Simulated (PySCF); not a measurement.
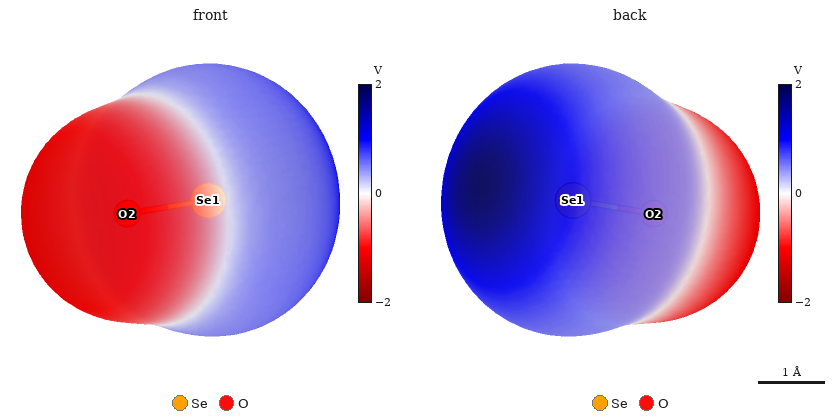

Figure. SeO (triplet). The electrostatic potential painted on the density surface at 0.002 e/bohr³, seen from the front and from behind; the colour scale runs from red (negative) to blue (positive).

Level of theory: PBE0/pcseg-1, non-relativistic, at a bond length of 1.668 Å in PySCF 2.14.0.

```xyz
2

Se    0.0000    0.0000   -0.2782
O     0.0000    0.0000    1.3898
```

**Describe the electrostatic potential map.**

The most negative region (about −1.2 V) lies over O2, the most positive (about +1.9 V) over Se1. O2 is a likely acceptor of a hydrogen bond.
